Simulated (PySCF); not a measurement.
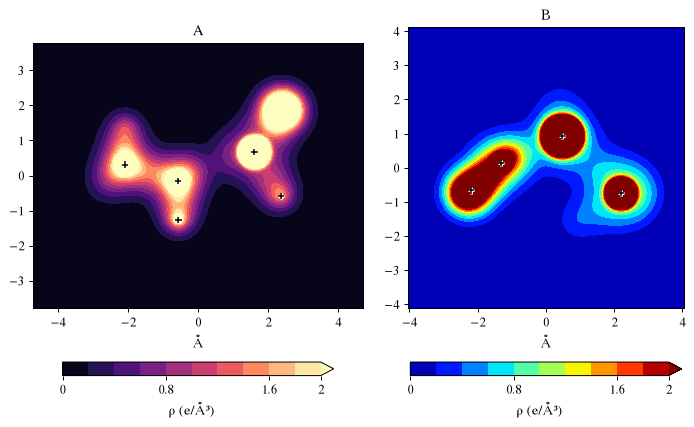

The electron density of 2 systems, each on a plane through atoms (crosses mark nuclei in the plane).

Level of theory: CAM-B3LYP/def2-SVPD, SCF density, gas phase in PySCF 2.14.0.

System 1: C4H9OP, the plane of atoms C1, C2 and H10. Geometry: GFN2-xTB, normal-mode sample at 300 K.

```xyz
15

C     1.8205   -0.2396   -0.2754
C     0.4004    0.4325   -0.1328
C    -0.6448   -0.1837   -1.0748
P    -1.8372   -0.0568    0.3312
O    -2.7852   -1.1462    0.5384
C    -0.2562    0.2447    1.2861
H     2.0356   -0.4242   -1.3867
H     2.7174    0.4534    0.0824
H     1.7608   -1.2396    0.2299
H     0.5028    1.5199   -0.3998
H    -0.7697    0.5208   -1.9199
H    -0.3932   -1.2436   -1.4158
H    -2.4567    1.2440    0.0690
H     0.1178   -0.6478    1.7782
H    -0.3275    1.1350    1.8744
```

System 2: CH4GeNP, the plane of atoms C2, Ge3 and P4. Geometry: GFN2-xTB, normal-mode sample at 600 K.

| atom | x (Å) | y (Å) | z (Å) |
| --- | --- | --- | --- |
| N | 0.8675 | -2.5482 | 0.3093 |
| C | 1.0385 | -1.3678 | 0.2057 |
| Ge | 0.6725 | 0.5420 | -0.0932 |
| P | -1.6825 | 1.0112 | -0.1575 |
| H | 1.3439 | 0.7520 | -1.4450 |
| H | 1.8843 | 1.3088 | 0.7464 |
| H | -1.7016 | 0.7751 | 1.4704 |
| H | -1.6174 | -0.6798 | -0.4860 |

**Which map belongs to which system?**

Panel A is system 1, C4H9OP: the plane holds C, P and H. Panel B is system 2, CH4GeNP: the plane holds N, C, Ge and P. C–N (1.20 Å): ρ is about 3.3 e/Å³ halfway.

Cost: of two timed runs behind this (TDDFT CAM-B3LYP/def2-SVPD; inputs of 8 to 15 atoms), the shorter took 39 s of wall time and the longer 96 s, on one thread of Intel Xeon at 2.5 GHz. The hosts were shared with other jobs.
